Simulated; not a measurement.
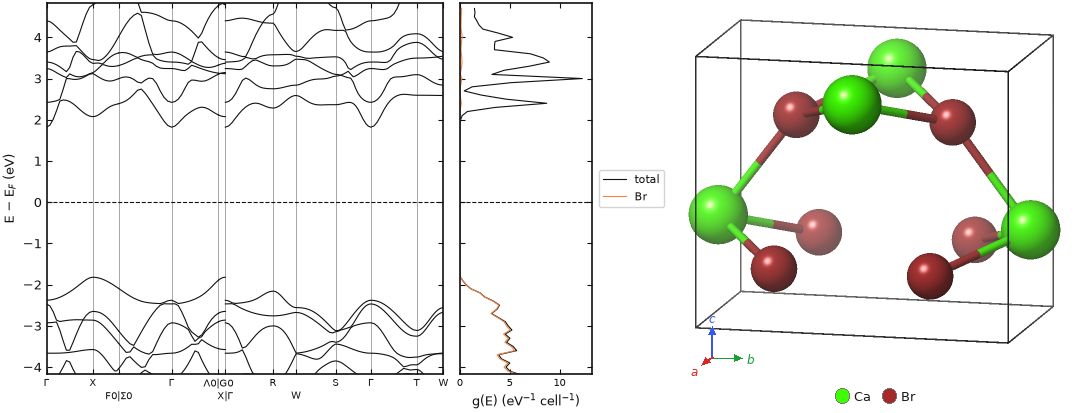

Band structure and density of states, beside the structure. Energies are counted from the Fermi level. The partial curves are projected on Löwdin-orthogonalised atomic shells; they sum to less than the total at higher energies, where shells without a projector contribute.

Calculation on CaBr₂, space group Imm2 (No. 44), 3 atoms in the cell.

Level of theory: DFT PBE, scalar-relativistic, plane waves, PAW, no spin polarisation, 6×6×6 k mesh, 420 eV cutoff.

### Metal, semiconductor or insulator, and what is the gap?

A wide-gap semiconductor or insulator. The gap along this path is 3.64 eV and indirect, from the valence-band top at X to the conduction-band bottom at Γ; the smallest direct gap is 3.90 eV, at X.

### What are the direct gaps at X, R and W?

The direct gaps are 3.90 eV at X, 4.44 eV at R and 5.15 eV at W.

### Which states form the top of the valence band?

By projected weight, the top eV of the valence band is Br almost alone.

### How many bands meet at the valence-band top?

The top valence level at X is a single band, not degenerate (spin aside).

The structure is an invented one, so it need not be a known or stable phase.

Time and hardware: the PBE single point behind this (3 atoms in its input) took 44 s of wall time on one thread of Arm Neoverse V2, with a peak memory of 0.42 GiB. Launch command: `dft run input.yaml --threads 1 --pin off --max-ram 2560MiB --backend cpu --events-out ev --progress --plain --runs-dir out`. The host was shared, and the program was a development build.
